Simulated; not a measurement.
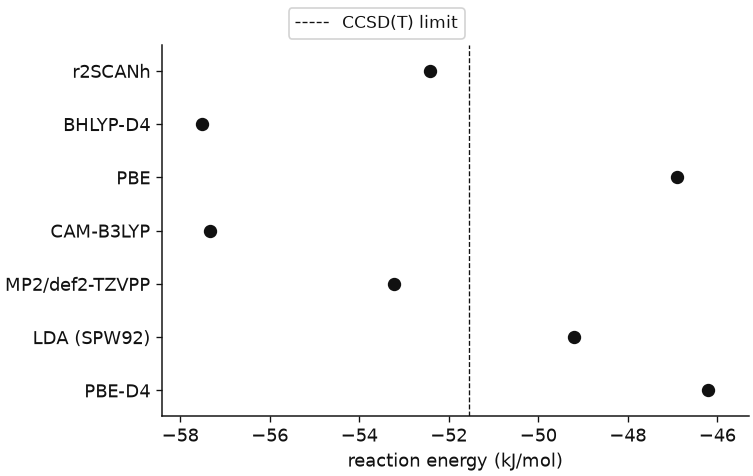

Electronic reaction energy of C₂H₈Si (C[SiH2]C) + NH₃ (N) → CH₇NSi (C[SiH2]N) + CH₄ (C) (SMILES in brackets) at several levels (functionals in def2-TZVPP unless a basis is named), isolated molecules at PBE0-D4 triple-zeta geometries, minima by their frequencies, no zero-point or thermal terms. The line is frozen-core CCSD(T) at the basis limit (MP2 extrapolated from triple and quadruple zeta, plus CCSD(T) less MP2 in a smaller set). No dispersion term is added to r2SCANh, PBE and CAM-B3LYP. The distance of MP2/def2-TZVPP to the limit includes basis error.

Question: Which level comes closest to the line (CCSD(T) limit), and which misses most?

Answer: Closest r2SCANh (−52.4 kJ/mol), against −51.5 kJ/mol; farthest BHLYP-D4 (−57.5 kJ/mol).

Question: What do zero-point energy and temperature add?

Answer: Zero-point change −1.5 kJ/mol; at 298.15 K and 1 bar the CCSD(T) limit plus thermal terms gives an enthalpy of reaction of −52.7 and a free energy of −53.0 kJ/mol (harmonic PBE0-D4 modes, ideal gas).
